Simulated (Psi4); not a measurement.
Run report: HCl, single-point calculation

- system: HCl, SMILES Cl
- method: HF/def2-SVP, RHF (Psi4 1.11)

The geometry comes from this level: PBE0-D4/def2-TZVP.

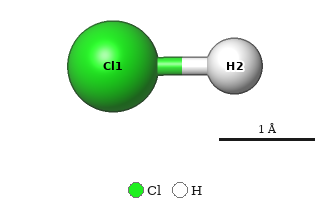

Figure 1. The input geometry (ball-and-stick view, seen on its broad side; atoms are numbered from 1 in the order of the input). Bond lengths as drawn: Cl–H 1.28 Å.

### Input file (calc.dat)
```
memory 1.6 GB

molecule geom {
  Cl     0.546000    -0.178500     0.280800
  H     -0.546000     0.178500    -0.280800
  symmetry c1
  no_reorient
  no_com
}

set basis def2-SVP
set puream true
set e_convergence 1e-09
set d_convergence 1e-08
set scf_type pk

e, wfn = energy("hf", return_wfn=True)
oeprop(wfn, "QUADRUPOLE", "LOWDIN_CHARGES", "DIPOLE", title="HF")
```

Run on 1 thread of Intel Xeon @ 2.50GHz (Skylake/Cascade Lake), 12 GiB of memory available, shared host.

Launched with:
```bash
psi4 -i calc.dat -o calc.out -n 1
```

### Output
```
Psi4 1.11 release

   => Loading Basis Set <=

    Name: DEF2-SVP
    Role: ORBITAL
    Keyword: BASIS

         ---------------------------------------------------------
                                   SCF
                              RHF Reference
                        1 Threads,   1525 MiB Core
         ---------------------------------------------------------

  ==> Geometry <==

    Molecular point group: c1
    Full point group: C_inf_v

    Geometry (in Angstrom), charge = 0, multiplicity = 1:

       Center              X                  Y                   Z               Mass
    ------------   -----------------  -----------------  -----------------  -----------------
         CL           0.546000000000    -0.178500000000     0.280800000000    34.968852682000
         H           -0.546000000000     0.178500000000    -0.280800000000     1.007825032230

  Running in c1 symmetry.

  Rotational constants: A = ************  B =      1.14614  C =      1.14614 [cm^-1]
  Rotational constants: A = ************  B =  34360.27970  C =  34360.27970 [MHz]
  Nuclear repulsion =    7.034776949773978

  Charge       = 0
  Multiplicity = 1
  Electrons    = 18
  Nalpha       = 9
  Nbeta        = 9

  ==> Algorithm <==

  SCF Algorithm Type is PK.
  DIIS enabled.
  MOM disabled.
  Fractional occupation disabled.
  Guess Type is SAD.
  Energy threshold   = 1.00e-09
  Density threshold  = 1.00e-08
  Integral threshold = 1.00e-12

  ==> Primary Basis <==

  Basis Set: DEF2-SVP
    Blend: DEF2-SVP
    Number of shells: 11
    Number of basis functions: 23
    Number of Cartesian functions: 24
    Spherical Harmonics?: true
    Max angular momentum: 2

  ==> Integral Setup <==

  Using in-core PK algorithm.
   Calculation information:
      Number of atoms:                   2
      Number of AO shells:              11
      Number of primitives:             23
      Number of atomic orbitals:        24
      Number of basis functions:        23

      Integral cutoff                 1.00e-12
      Number of threads:                 1

  Performing in-core PK
  Using 76452 doubles for integral storage.
  We computed 2211 shell quartets total.
  Whereas there are 2211 unique shell quartets.

  ==> DiskJK: Disk-Based J/K Matrices <==

    J tasked:                  Yes
    K tasked:                  Yes
    wK tasked:                  No
    Memory [MiB]:             1144
    Schwarz Cutoff:          1E-12

  Minimum eigenvalue in the overlap matrix is 5.4933655722E-02.
  Reciprocal condition number of the overlap matrix is 1.7898596579E-02.
    Using symmetric orthogonalization.

  ==> Pre-Iterations <==

  SCF Guess: Superposition of Atomic Densities via on-the-fly atomic UHF (no occupation information).

   -------------------------
    Irrep   Nso     Nmo
   -------------------------
     A         23      23
   -------------------------
    Total      23      23
   -------------------------

  ==> Iterations <==

                        Total Energy        Delta E     RMS |[F,P]|

   @RHF iter SAD:  -459.77181942302462   -4.59772e+02   0.00000e+00
   @RHF iter   1:  -459.91792367459976   -1.46104e-01   7.13621e-03 DIIS/ADIIS
   @RHF iter   2:  -459.93651189648085   -1.85882e-02   2.34888e-03 DIIS/ADIIS
   @RHF iter   3:  -459.93806789812163   -1.55600e-03   5.31461e-04 DIIS/ADIIS
   @RHF iter   4:  -459.93825361075363   -1.85713e-04   9.17866e-05 DIIS
   @RHF iter   5:  -459.93825910315428   -5.49240e-06   9.74276e-06 DIIS
   @RHF iter   6:  -459.93825915349385   -5.03396e-08   1.39010e-06 DIIS
   @RHF iter   7:  -459.93825915453272   -1.03887e-09   2.77288e-07 DIIS
   @RHF iter   8:  -459.93825915457234   -3.96199e-11   4.01434e-08 DIIS
   @RHF iter   9:  -459.93825915457262   -2.84217e-13   2.99575e-09 DIIS
  Energy and wave function converged.

  ==> Post-Iterations <==

    Orbital Energies [Eh]
    ---------------------

    Doubly Occupied:

       1A   -104.795079     2A    -10.557246     3A     -8.032531
       4A     -8.029036     5A     -8.029036     6A     -1.102365
       7A     -0.612956     8A     -0.464740     9A     -0.464740

    Virtual:

      10A      0.162052    11A      0.513489    12A      0.719582
      13A      0.943435    14A      0.943435    15A      1.040953
      16A      1.040953    17A      1.106275    18A      1.124900
      19A      1.124900    20A      1.441412    21A      1.839654
      22A      1.839654    23A      2.573789

    Final Occupation by Irrep:
              A
    DOCC [     9 ]
    NA   [     9 ]
    NB   [     9 ]

  @RHF Final Energy:  -459.93825915457262

   => Energetics <=

    Nuclear Repulsion Energy =              7.0347769497739776
    One-Electron Energy =                -649.7706160399820874
    Two-Electron Energy =                 182.7975799356354685
    Total Energy =                       -459.9382591545726200

Computation Completed

Properties will be evaluated at   0.000000,   0.000000,   0.000000 [a0]

Properties computed using the SCF density matrix

 Multipole Moments:

 ------------------------------------------------------------------------------------
     Multipole            Electronic (a.u.)      Nuclear  (a.u.)        Total (a.u.)
 ------------------------------------------------------------------------------------

 L = 1.  Multiply by 2.5417464519 to convert [e a0] to [Debye]
 Dipole X            :        -16.9834253           16.5086474           -0.4747778
 Dipole Y            :          5.5522736           -5.3970578            0.1552158
 Dipole Z            :         -8.7343330            8.4901615           -0.2441715
 Magnitude           :                                                    0.5559907

 ------------------------------------------------------------------------------------

	total time  =          1 seconds =       0.02 minutes

Properties will be evaluated at   0.000000,   0.000000,   0.000000 [a0]

Properties computed using the HF density matrix

 Multipole Moments:

 ------------------------------------------------------------------------------------
     Multipole            Electronic (a.u.)      Nuclear  (a.u.)        Total (a.u.)
 ------------------------------------------------------------------------------------

 L = 1.  Multiply by 2.5417464519 to convert [e a0] to [Debye]
 Dipole X            :        -16.9834253           16.5086474           -0.4747778
 Dipole Y            :          5.5522736           -5.3970578            0.1552158
 Dipole Z            :         -8.7343330            8.4901615           -0.2441715
 Magnitude           :                                                    0.5559907

 L = 2.  Multiply by 1.3450342976 to convert [e a0^2] to [Debye ang]
 Quadrupole XX       :        -28.2553597           19.1626481           -9.0927115
 Quadrupole XY       :          5.9454776           -6.2647119           -0.3192343
 Quadrupole XZ       :         -9.3528857            9.8550762            0.5021905
 Quadrupole YY       :        -12.0129068            2.0480789           -9.9648280
 Quadrupole YZ       :          3.0576742           -3.2218518           -0.1641777
 Quadrupole ZZ       :        -14.8792485            5.0683249           -9.8109236
 Traceless XX        :         -9.8728547           10.4029642            0.5301095
 Traceless YY        :          6.3695982           -6.7116051           -0.3420069
 Traceless ZZ        :          3.5032565           -3.6913591           -0.1881026

 ------------------------------------------------------------------------------------
  Lowdin Charges: (a.u.)
   Center  Symbol    Alpha    Beta     Spin     Total
       1    CL     8.50569  8.50569  0.00000 -0.01139
       2     H     0.49431  0.49431  0.00000  0.01139

  Total alpha =  9.00000, Total beta =  9.00000, Total charge =  0.00000

    Psi4 run time: 0:00:00.70
```

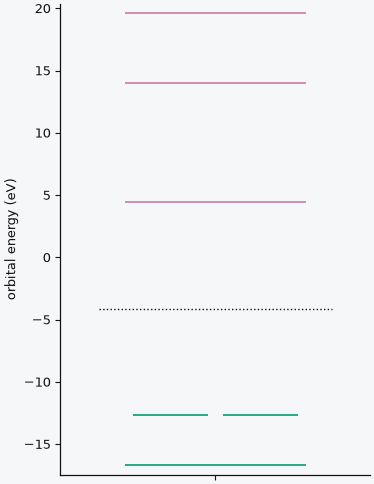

Figure 2. Orbital energies near the frontier; the dotted line parts filled from empty levels, and levels within 0.02 eV of each other stand side by side. Highest filled −12.65 eV, lowest empty 4.41 eV, 17.06 eV apart.

### Key numbers

```csv
quantity,value
outcome,converged
total energy,−459.938259 hartree
basis functions,23
HOMO,−12.65 eV
LUMO,4.41 eV
dipole moment,1.41 D
wall time,2 s
peak memory,0.19 GiB
```
